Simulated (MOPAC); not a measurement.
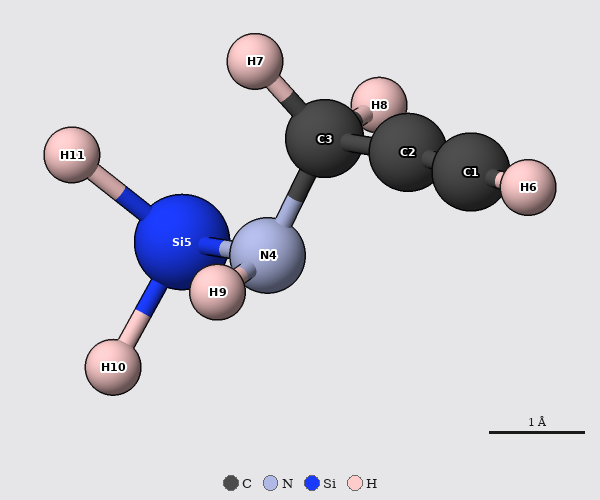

*The structure as given in the input (ball-and-stick view, seen at a tilt; atoms are numbered from 1 in the order of the input).*

Bond lengths as drawn: C–C 1.20 to 1.45 Å, C–H 1.05 to 1.12 Å, C–N 1.42 Å, H–N 1.02 Å, H–Si 1.51 to 1.53 Å and N–Si 1.78 Å.

**Run report: C3H6NSi (charge −2), property calculation**

C3H6NSi, charge −2, multiplicity 2, computed with PM6-DH2X, unrestricted, dispersion DH2X, COSMO solvent dmso (MOPAC 23.2.5).

The geometry is that of the parent species in another charge or spin state. The geometry comes from this level: GFN2-xTB.

Input file (c3h6nsi.mop):
```
pm6-dh2x mullik eps=46.8 doublet charge=-2 uhf pl 1scf bonds aux(precision=6) t=10m threads=1
C3H6NSi, PM6-DH2X

C     -1.637800     1.778690     1.464060
C     -1.042030     0.806420     1.088950
C     -0.254800    -0.289710     0.548320
N      0.133140    -0.065060    -0.800610
Si     0.906080    -1.500900    -1.524180
H     -2.180770     2.611140     1.805290
H      0.601980    -0.461490     1.249460
H     -0.847240    -1.217110     0.551630
H      0.667180     0.801610    -0.867920
H      1.442450    -0.861780    -2.777690
H      2.211800    -1.601810    -0.737300
```

Hardware: 1 thread of Intel Xeon @ 3.00GHz (Skylake/Cascade Lake), 64 GiB of memory available, shared host.

Run as:
```bash
mopac c3h6nsi.mop
```

Log:
```
MOPAC v23.2.5
PM6-DH2X CALCULATION RESULTS

 *  PM6-DH2X   - CORRECT DISPERSION, HALOGEN AND HYDROGEN BOND TERMS USING PM6-DH2X
 *  DOUBLET    - SPIN STATE DEFINED AS A DOUBLET
 *  UHF        - UNRESTRICTED HARTREE-FOCK CALCULATION
 *
 *
 *
 *                 CHARGE ON SYSTEM = -2
 *
 *
 *
 *  EPS=46.8   - USE COSMO IMPLICIT SOLVATION MODEL
 *  1SCF       - DO 1 SCF AND THEN STOP
 *  THREADS=1  - MULTI-THREADING NOT USED
 *  AUX        - OUTPUT AUXILIARY INFORMATION
 *  BONDS      - FINAL BOND-ORDER MATRIX TO BE PRINTED
 *  MULLIK     - THE MULLIKEN ANALYSIS TO BE PERFORMED
 *  PL         - MONITOR CONVERGENCE IN DENSITY MATRIX
pm6-dh2x mullik eps=46.8 doublet charge=-2 uhf pl 1scf bonds aux(precision=6) t=10m threads=1
 C3H6NSi, PM6-DH2X

   ATOM   CHEMICAL          X               Y               Z
  NUMBER   SYMBOL      (ANGSTROMS)     (ANGSTROMS)     (ANGSTROMS)

     1       C         -1.63780000  *   1.77869000  *   1.46406000  *
     2       C         -1.04203000  *   0.80642000  *   1.08895000  *
     3       C         -0.25480000  *  -0.28971000  *   0.54832000  *
     4       N          0.13314000  *  -0.06506000  *  -0.80061000  *
     5      Si          0.90608000  *  -1.50090000  *  -1.52418000  *
     6       H         -2.18077000  *   2.61114000  *   1.80529000  *
     7       H          0.60198000  *  -0.46149000  *   1.24946000  *
     8       H         -0.84724000  *  -1.21711000  *   0.55163000  *
     9       H          0.66718000  *   0.80161000  *  -0.86792000  *
    10       H          1.44245000  *  -0.86178000  *  -2.77769000  *
    11       H          2.21180000  *  -1.60181000  *  -0.73730000  *

          CARTESIAN COORDINATES

    NO.       ATOM           X           Y           Z

     1         C         -1.6378      1.7787      1.4641
     2         C         -1.0420      0.8064      1.0890
     3         C         -0.2548     -0.2897      0.5483
     4         N          0.1331     -0.0651     -0.8006
     5        Si          0.9061     -1.5009     -1.5242
     6         H         -2.1808      2.6111      1.8053
     7         H          0.6020     -0.4615      1.2495
     8         H         -0.8472     -1.2171      0.5516
     9         H          0.6672      0.8016     -0.8679
    10         H          1.4425     -0.8618     -2.7777
    11         H          2.2118     -1.6018     -0.7373

           Empirical Formula: C3 H6 N Si  =    11 atoms

      MOLECULAR POINT GROUP   :   C1

 DOUBLET STATE CALCULATION

          UHF CALCULATION, NO. OF ALPHA ELECTRONS =   15
                           NO. OF BETA  ELECTRONS =   14
 ITERATION   1 PLS= 0.100E+01 0.000E+00 ENERGY     4676.125905 DELTAE 4576.1259046
 ITERATION   2 PLS= 0.317E+00 0.337E+00 ENERGY      218.113577 DELTAE-4458.0123280
 ITERATION   3 PLS= 0.285E-01 0.290E-01 ENERGY      185.255054 DELTAE  -32.8585222
 ITERATION   4 PLS= 0.188E-01 0.168E-01 ENERGY      152.634982 DELTAE  -32.6200727
 ITERATION   5 PLS= 0.175E-01 0.216E-01 ENERGY      158.888539 DELTAE    6.2535571
 ITERATION   6 PLS= 0.102E-01 0.104E-01 ENERGY      157.858724 DELTAE   -1.0298147
 ITERATION   7 PLS= 0.908E-02 0.142E-02 ENERGY      156.146545 DELTAE   -1.7121792
 ITERATION   8 PLS= 0.317E-02 0.793E-02 ENERGY      157.293010 DELTAE    1.1464651
 ITERATION   9 PLS= 0.856E-03 0.353E-02 ENERGY      157.259602 DELTAE   -0.0334083
 ITERATION  10 PLS= 0.720E-03 0.206E-02 ENERGY      157.216260 DELTAE   -0.0433416
 ITERATION  11 PLS= 0.470E-03 0.460E-03 ENERGY      157.240063 DELTAE    0.0238029
 ITERATION  12 PLS= 0.438E-03 0.360E-03 ENERGY      157.239513 DELTAE   -0.0005496
 ITERATION  13 PLS= 0.379E-03 0.310E-03 ENERGY      157.232812 DELTAE   -0.0067011
 ITERATION  14 PLS= 0.142E-03 0.865E-04 ENERGY      157.238265 DELTAE    0.0054525
 ITERATION  15 PLS= 0.811E-04 0.587E-04 ENERGY      157.238230 DELTAE   -0.0000346
 ITERATION  16 PLS= 0.679E-04 0.404E-04 ENERGY      157.238063 DELTAE   -0.0001669
 ITERATION  17 PLS= 0.158E-04 0.413E-04 ENERGY      157.238183 DELTAE    0.0001201
 ITERATION   1 PLS= 0.217E-04 0.232E-04 ENERGY      -76.686960 DELTAE -176.6869596
 ITERATION   2 PLS= 0.416E-01 0.339E-01 ENERGY      -85.443238 DELTAE   -8.7562782
 ITERATION   3 PLS= 0.196E-01 0.140E-01 ENERGY      -87.620738 DELTAE   -2.1775005
 ITERATION   4 PLS= 0.111E-01 0.695E-02 ENERGY      -89.838383 DELTAE   -2.2176443
 ITERATION   5 PLS= 0.288E-02 0.696E-03 ENERGY      -88.641385 DELTAE    1.1969980
 ITERATION   6 PLS= 0.162E-02 0.639E-03 ENERGY      -88.653281 DELTAE   -0.0118959
 ITERATION   7 PLS= 0.132E-02 0.579E-03 ENERGY      -88.701524 DELTAE   -0.0482431
 ITERATION   8 PLS= 0.198E-03 0.843E-03 ENERGY      -88.665644 DELTAE    0.0358794
 ITERATION   9 PLS= 0.261E-03 0.552E-03 ENERGY      -88.666282 DELTAE   -0.0006374
 ITERATION  10 PLS= 0.260E-03 0.422E-03 ENERGY      -88.670685 DELTAE   -0.0044031
 ITERATION  11 PLS= 0.103E-03 0.156E-03 ENERGY      -88.667325 DELTAE    0.0033602
 ITERATION  12 PLS= 0.111E-03 0.956E-04 ENERGY      -88.667385 DELTAE   -0.0000606
 ITERATION  13 PLS= 0.974E-04 0.767E-04 ENERGY      -88.667786 DELTAE   -0.0004008
 ITERATION  14 PLS= 0.436E-04 0.284E-04 ENERGY      -88.667475 DELTAE    0.0003107

          *********************************************
          *                                           *
          *                 WARNING                   *
          *                                           *
          *********************************************

          Dispersion parameters missing for Silicon

          *********************************************
          *                                           *
          *              END OF WARNING               *
          *                                           *
          *********************************************

 -------------------------------------------------------------------------------
 pm6-dh2x mullik eps=46.8 doublet charge=-2 uhf pl 1scf bonds aux(precision=6) t=10m threads=1
 C3H6NSi, PM6-DH2X

     1SCF WAS SPECIFIED, SO BFGS WAS NOT USED
     SCF FIELD WAS ACHIEVED

                              PM6-DH2X CALCULATION

          FINAL HEAT OF FORMATION =        -89.04847 KCAL/MOL =    -372.57880 KJ/MOL
          VAN DER WAALS AREA      =        140.42 SQUARE ANGSTROMS

          DIELECTRIC ENERGY       =        -11.17840 EV
          COSMO AREA              =        140.42 SQUARE ANGSTROMS
          COSMO VOLUME            =        130.55 CUBIC ANGSTROMS

          IONIZATION POTENTIAL    =          6.339622 EV
          ALPHA SOMO LUMO (EV)    =         -6.340  0.600
          BETA  SOMO LUMO (EV)    =         -8.188 -0.190
          NO. OF ALPHA ELECTRONS  =         15
          NO. OF BETA  ELECTRONS  =         14
          MOLECULAR WEIGHT        =         84.1726         POINT GROUP:  C1

          MOLECULAR DIMENSIONS (Angstroms)

            Atom       Atom       Distance
            H    10    H     6     6.79651
            H     9    H     8     2.80116
            H    10    H     7     1.99587

          SCF CALCULATIONS        =          2

          WALL-CLOCK TIME         =      0.023 SECONDS
          COMPUTATION TIME        =      0.022 SECONDS

   ATOM   CHEMICAL          X               Y               Z
  NUMBER   SYMBOL      (ANGSTROMS)     (ANGSTROMS)     (ANGSTROMS)

     1       C         -1.63780000  *   1.77869000  *   1.46406000  *
     2       C         -1.04203000  *   0.80642000  *   1.08895000  *
     3       C         -0.25480000  *  -0.28971000  *   0.54832000  *
     4       N          0.13314000  *  -0.06506000  *  -0.80061000  *
     5      Si          0.90608000  *  -1.50090000  *  -1.52418000  *
     6       H         -2.18077000  *   2.61114000  *   1.80529000  *
     7       H          0.60198000  *  -0.46149000  *   1.24946000  *
     8       H         -0.84724000  *  -1.21711000  *   0.55163000  *
     9       H          0.66718000  *   0.80161000  *  -0.86792000  *
    10       H          1.44245000  *  -0.86178000  *  -2.77769000  *
    11       H          2.21180000  *  -1.60181000  *  -0.73730000  *

                             CARTESIAN COORDINATES

   1    C       -1.637800000     1.778690000     1.464060000
   2    C       -1.042030000     0.806420000     1.088950000
   3    C       -0.254800000    -0.289710000     0.548320000
   4    N        0.133140000    -0.065060000    -0.800610000
   5   Si        0.906080000    -1.500900000    -1.524180000
   6    H       -2.180770000     2.611140000     1.805290000
   7    H        0.601980000    -0.461490000     1.249460000
   8    H       -0.847240000    -1.217110000     0.551630000
   9    H        0.667180000     0.801610000    -0.867920000
  10    H        1.442450000    -0.861780000    -2.777690000
  11    H        2.211800000    -1.601810000    -0.737300000

           Empirical Formula: C3 H6 N Si  =    11 atoms

      MOLECULAR POINT GROUP   :   C1

          ALPHA EIGENVALUES
 -31.56194 -26.79831 -24.07319 -19.40855 -18.69528 -16.73026 -15.36271 -14.80586
 -12.81509 -11.72414 -11.37983 -11.21631  -9.53459  -8.53419  -6.33962   0.59965
   1.22312   1.38530   1.74213   3.03273   3.21913   3.38947   3.84647   4.36945
   4.92688   5.13825   5.45531   5.72290   6.07284   6.72653   6.84871

           BETA EIGENVALUES
 -31.25382 -26.75331 -23.93503 -19.16970 -18.55289 -16.61655 -15.28408 -14.61786
 -12.61714 -11.69533 -11.29546 -11.17260  -9.12557  -8.18787  -0.19013   0.68610
   1.31723   1.38912   2.01475   3.19459   3.37821   3.64349   3.88483   4.66018
   4.95776   5.15609   5.48207   5.87497   6.16304   6.76818   7.05697

              NET ATOMIC CHARGES AND DIPOLE CONTRIBUTIONS

  ATOM NO.   TYPE          CHARGE      No. of ELECS.   s-Pop       p-Pop       d-Pop
    1          C          -0.278274        4.2783     1.16035     3.11792
    2          C          -0.098079        4.0981     1.14314     2.95493
    3          C          -0.011666        4.0117     1.03949     2.97217
    4          N          -0.690356        5.6904     1.62087     4.06949
    5         Si          -1.865525        5.8655     1.63788     3.71689     0.51075
    6          H           0.213384        0.7866     0.78662
    7          H           0.119679        0.8803     0.88032
    8          H           0.137569        0.8624     0.86243
    9          H           0.223697        0.7763     0.77630
   10          H           0.119712        0.8803     0.88029
   11          H           0.129860        0.8701     0.87014
 DIPOLE           X         Y         Z       TOTAL
 POINT-CHG.    -6.077    10.045    11.752    16.611
 HYBRID         0.191     2.811     1.185     3.056
 SUM           -5.886    12.855    12.936    19.164

          ATOMIC ORBITAL ELECTRON POPULATIONS

     Atom    s        px        py        pz      x^2-y^2     xz        z^2       yz        xy
    1  C   1.16035   1.04867   1.03414   1.03511
    2  C   1.14314   0.98203   0.99322   0.97969
    3  C   1.03949   1.05202   1.00142   0.91873
    4  N   1.62087   1.58560   1.28303   1.20086
    5 Si   1.63788   1.25865   1.45001   1.00823   0.10425   0.10860   0.06092   0.12397   0.11301
    6  H   0.78662
    7  H   0.88032
    8  H   0.86243
    9  H   0.77630
   10  H   0.88029
   11  H   0.87014

                    (SZ)    =    0.500000
                    (S**2)  =    0.762047

          ATOMIC ORBITAL SPIN POPULATIONS

    Atom   Total    s     px     py     pz   x^2-y^2  xz     z^2    yz     xy
         Atomic
    1  C  0.0173  0.000  0.003  0.004  0.010
    2  C -0.0075  0.002 -0.002 -0.001 -0.007
    3  C  0.0002 -0.002  0.000  0.004 -0.001
    4  N  0.2542  0.086  0.056  0.090  0.023
    5 Si  0.8029  0.060  0.250  0.219  0.150  0.011  0.016  0.005  0.042  0.050
    6  H -0.0004 -0.000
    7  H -0.0014 -0.001
    8  H -0.0007 -0.001
    9  H -0.0046 -0.005
   10  H -0.0273 -0.027
   11  H -0.0328 -0.033

          BONDING CONTRIBUTION OF EACH ALPHA M.O.

  0.6843  0.9119  0.8792  0.7099  0.9053  0.9269  0.9353  0.9196  0.8609  0.9733
  0.9536  0.9657  0.4157  0.2951  0.1180 -0.4831 -0.9526 -1.0054 -0.8177 -0.1208
 -0.2166 -0.2323 -0.9119 -0.7481 -0.5296 -0.9740 -0.9501 -0.7216 -0.9174 -0.9313
 -0.9421

          BONDING CONTRIBUTION OF EACH BETA  M.O.

  0.8201  0.9287  0.9137  0.8182  0.8761  0.9551  0.9633  0.9779  0.9545  1.0045
  1.0164  0.9848  0.4808  0.2563 -0.4591 -0.5000 -0.9396 -1.0056 -0.7865 -0.1526
 -0.2674 -0.3276 -0.8420 -0.7240 -0.5279 -0.9678 -0.9644 -0.8053 -0.8097 -0.9617
 -0.9092

            (VALENCIES)   BOND ORDERS

     1  C     (3.945)     2  C 2.991     6  H 0.960     4  N 0.016     7  H 0.014     3  C 0.014     8  H 0.013

     2  C     (3.969)     1  C 2.991     3  C 1.014     4  N 0.012

     3  C     (3.943)     2  C 1.014     4  N 0.989     7  H 0.968     8  H 0.966     5 Si 0.031     1  C 0.014

     4  N     (2.885)     3  C 0.989     9  H 0.926     5 Si 0.763    11  H 0.028     1  C 0.016     7  H 0.014
                          2  C 0.012

     5 Si     (3.539)    10  H 0.980    11  H 0.964     4  N 0.763     3  C 0.031     9  H 0.019

     6  H     (0.954)     1  C 0.960

     7  H     (0.986)     3  C 0.968     1  C 0.014     4  N 0.014

     8  H     (0.981)     3  C 0.966     1  C 0.013

     9  H     (0.950)     4  N 0.926     5 Si 0.019

    10  H     (0.986)     5 Si 0.980

    11  H     (0.983)     5 Si 0.964     4  N 0.028

           MULLIKEN POPULATION ANALYSIS

        MULLIKEN POPULATIONS AND CHARGES

      NO.  ATOM   POPULATION      CHARGE
        1    C     4.330026     -0.330026
        2    C     4.114434     -0.114434
        3    C     4.057686     -0.057686
        4    N     5.843834     -0.843834
        5   Si     5.907941     -1.907941
        6    H     0.726644      0.273356
        7    H     0.844148      0.155852
        8    H     0.825888      0.174112
        9    H     0.720138      0.279862
       10    H     0.820892      0.179108
       11    H     0.808370      0.191630

 *                    *
 * JOB ENDED NORMALLY *
 *                    *

 TOTAL JOB TIME:             0.03 SECONDS

 == MOPAC DONE ==
```

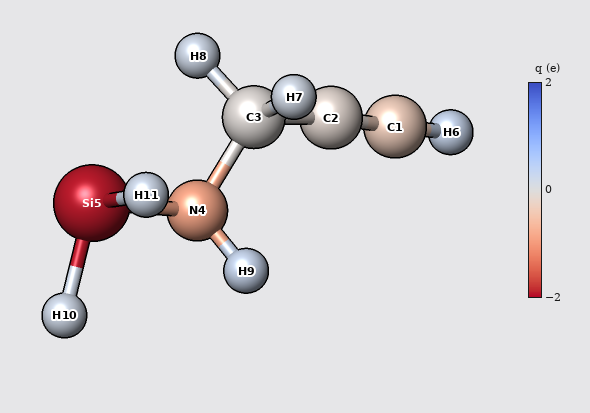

*Mulliken charges, as the colour of each atom (ball-and-stick view, seen at a tilt; atoms are numbered from 1 in the order of the input).*

By element: C −0.33 to −0.06, N −0.84, Si −1.91 and H +0.16 to +0.28 e.

Results in brief:

| quantity | value |
| --- | --- |
| outcome | converged |
| heat of formation | −89.05 kcal/mol |
| basis functions | 31 |
| ⟨S²⟩ | 0.762 |
| peak memory | 0.11 GiB |

Notes:

MOPAC's energies along a path are heats of formation.
